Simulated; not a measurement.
# Tl2SnH4: what a guessed cell relaxes into

Where does this trial cell of Tl2SnH4 go when cell and atoms are let free?

Method: DFT PBE, scalar-relativistic, plane waves, PAW.

## (1) The starting structure

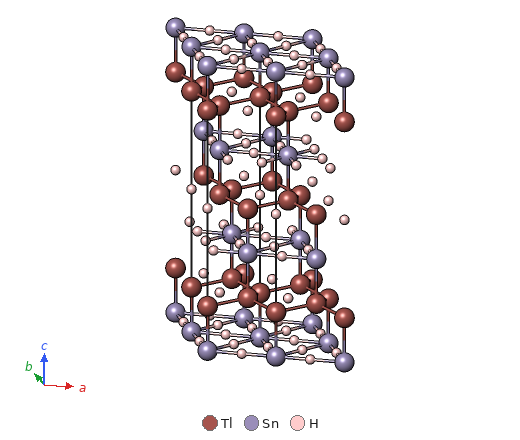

Start, viewed slightly off an axis; thallium brown, tin purple, hydrogen pink. 2×2×1 cells are drawn. Atoms on the faces are drawn again on the opposite ones. The cell drawn here is the conventional one.

Coordinates:

```cif
data_structure
_symmetry_space_group_name_H-M 'R-3m:H'
_symmetry_Int_Tables_number 166
_cell_length_a 4.1327
_cell_length_b 4.1327
_cell_length_c 17.0914
_cell_angle_alpha 90.000
_cell_angle_beta 90.000
_cell_angle_gamma 120.000
_cell_volume 252.79
loop_
_atom_site_label
_atom_site_type_symbol
_atom_site_symmetry_multiplicity
_atom_site_Wyckoff_symbol
_atom_site_fract_x
_atom_site_fract_y
_atom_site_fract_z
_atom_site_occupancy
Tl1 Tl 6 c 0.33333 0.66667 0.82276 1
Sn1 Sn 3 a 0.00000 0.00000 0.00000 1
H1 H 3 b 0.66667 0.33333 0.83333 1
H2 H 9 e 0.50000 0.00000 0.00000 1
```

The cell is invented: random cell by space group and Wyckoff sites (R-3m, No. 166). Lengths come from tabulated atomic sizes and are only a guess.

## (2) The guess as it stands, on a coarse mesh

input.yaml

```yaml
crystal:
  lattice:
    - [2.06632904, 1.19299563, 5.69712284]
    - [-2.06632904, 1.19299563, 5.69712284]
    - [0.0, -2.38599126, 5.69712284]
  atoms:
    - { symbol: Tl, position: [0.15609021, 0.15609021, 0.15609021] }
    - { symbol: Tl, position: [0.84390979, 0.84390979, 0.84390979] }
    - { symbol: Sn, position: [0.0, 0.0, 0.0] }
    - { symbol: H, position: [0.5, 0.5, 0.5] }
    - { symbol: H, position: [0.5, 0.5, 0.0] }
    - { symbol: H, position: [0.0, 0.5, 0.5] }
    - { symbol: H, position: [0.5, 0.0, 0.5] }
basis:
  ecutwfc: 420
kpoints:
  mp_grid: { grid: [6, 6, 6] }
hamiltonian:
  xc: pbe
scf:
  occupations: { method: gaussian, width: 0.1 }
  lower_state_search: "off"
output:
  forces: true
  stress: true
  eigenvalues: true
```

Command:

```
> dft run input.yaml --threads 1 --pin off --max-ram 2560MiB --backend cpu --events-out ev --progress --plain --runs-dir out
```

Output, shortened:

```text
Warning: RAYON_NUM_THREADS=1 ignored (pool sized by the plan → 1); use --threads N
[...]
Pseudopotentials: kind: paw
Pseudopotential: Tl, paw, valence charge 13, recommended cutoff 420 eV (normal), Tl.paw
Pseudopotential: Sn, paw, valence charge 14, recommended cutoff 420 eV (normal), Sn.paw
Pseudopotential: H, paw, valence charge 1, recommended cutoff 420 eV (normal), H.paw
Functional definition: PBE
[...]
Crystal: 7 atoms, lattice volume = 84.265 Å³
Basis set: ecut = 420 eV, 1633 PW (Γ), FFT grids on a1−a3, a2−a3, a3, exchange–correlation on 60×60×90 points (8 copies of the dense FFT grid, shifted against one another)
Bands: 29, of which v1, the nominal top of the filled ones, is band 22 counted from 1 (21 counted from 0)
[...]
Free energy (F): -28966.407973 eV
[...]
E sigma→0 (E₀):  -28966.402703 eV
Entropy (-TS):   -0.010540 eV (-1.506 meV/atom)
Fermi energy:    11.418082 eV
[...]
--- Forces (eV/Å), atoms counted from 1 ---
  atom   1  Tl     0.00000000    -0.00000000    -1.06561793
  atom   2  Tl    -0.00000000     0.00000000     1.06561793
  atom   3  Sn    -0.00000000     0.00000000     0.00000000
  atom   4  H      0.00000000     0.00000000     0.00000000
  atom   5  H     -0.00000000    -0.00000000    -0.00000000
  atom   6  H     -0.00000000     0.00000000     0.00000000
  atom   7  H     -0.00000000    -0.00000000    -0.00000000
[...]
--- Stress (GPa, compression-positive) ---
       43.479529      -0.000000      -0.000000
       -0.000000      43.479529      -0.000000
       -0.000000      -0.000000      28.390065
  P = ⅓ Tr σ = 38.4497 GPa (384.497 kbar)
--- Band table (eV; the first three rows and the last of 32) ---
[...]
```

Run time: 7.8 s. Hardware: 1 thread of Intel Xeon Platinum 8259CL at 2.50GHz (Skylake/Cascade Lake), shared host; peak memory 0.42 GiB.

Read-out: pressure 38.4 GPa, largest force 1.07 eV/Å, gap on this mesh none (metal). A cheap, loose relaxation comes first.

[end of part 1 of 3]
